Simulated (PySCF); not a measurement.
# C5H12OSi2 (SMILES C=C(C)[C@H]1C[SiH2]O[SiH2]1): what the fields show

```xyz
20

C    -1.2490   -1.0881   -1.1762
C    -1.2064   -0.0120   -0.3778
C    -2.2773    1.0385   -0.4234
C    -0.0976    0.2556    0.6043
C     0.7611   -0.9684    0.9966
Si    2.1949   -1.1485   -0.2356
O     2.3026    0.4353   -0.7854
Si    1.1395    1.4879   -0.1968
H    -0.4891   -1.8716   -1.1461
H    -2.0613   -1.2193   -1.8955
H    -2.7989    1.1006    0.5467
H    -1.8511    2.0376   -0.6161
H    -3.0218    0.8300   -1.2036
H    -0.5362    0.7184    1.5058
H     1.2200   -0.7879    1.9835
H     0.1405   -1.8737    1.1007
H     1.9418   -2.0818   -1.3720
H     3.4688   -1.5533    0.4287
H     0.5496    2.2878   -1.3065
H     1.7452    2.4127    0.8102
```

Geometry: PBE0-D3(BJ)/def2-SVP.

Theory: B3LYP/def2-SVPD, SCF density, gas phase (PySCF).

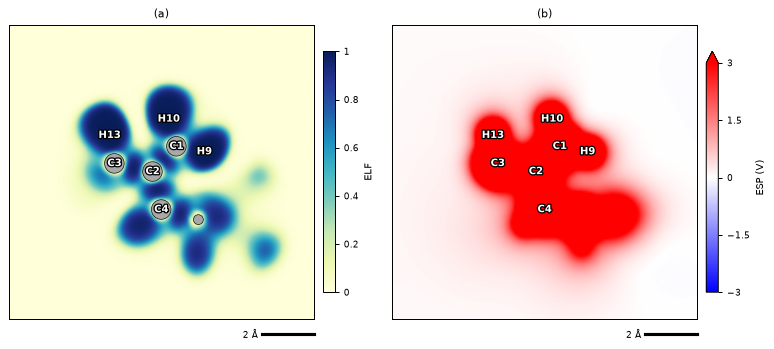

Figure 1. (a) electron localisation function; (b) electrostatic potential on the plane of atoms C2, C3 and H13. Grey discs cover the atomic cores in the ELF map.

> Describe what can be read from this map.

The section cuts through C and H sites.
C–C (1.34 Å): the ELF peaks at about 0.95 between the atoms: a multiple bond.
C–H (1.09 Å): the ELF climbs to about 1 towards the hydrogen, as it does in any bond to H; an ordinary covalent bond to hydrogen.
C–C (1.50 Å): the ELF peaks at about 0.95 between the atoms; a covalent bond.
The potential has no marked negative region in this plane.

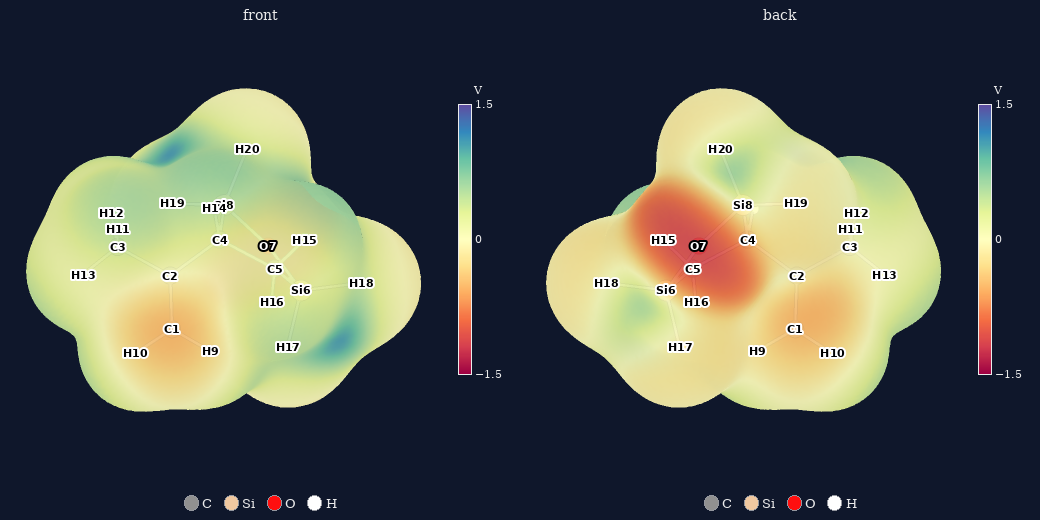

Figure 2. The molecular electrostatic potential painted on the density surface at 0.001 e/bohr³, seen from the front and from behind; the colour scale runs from red (negative) to blue (positive).

> Which sites attract a positive test charge, and which a negative one?

A positive charge is drawn to the negative regions and a negative charge to the positive ones. The most negative region (about −1.1 V) lies over O7, the most positive (about +1.0 V) over Si6 and Si8. O7 is a likely acceptor of a hydrogen bond.

> How polar is the molecule by this calculation?

Its dipole moment is 1.88 D.

Run time: the TDDFT B3LYP/def2-SVPD run behind this (20 atoms in its input) needed 4.6 min of wall time on one thread of Arm Neoverse N1, with a peak memory of 1.1 GiB. The host was shared, so the time is rough.
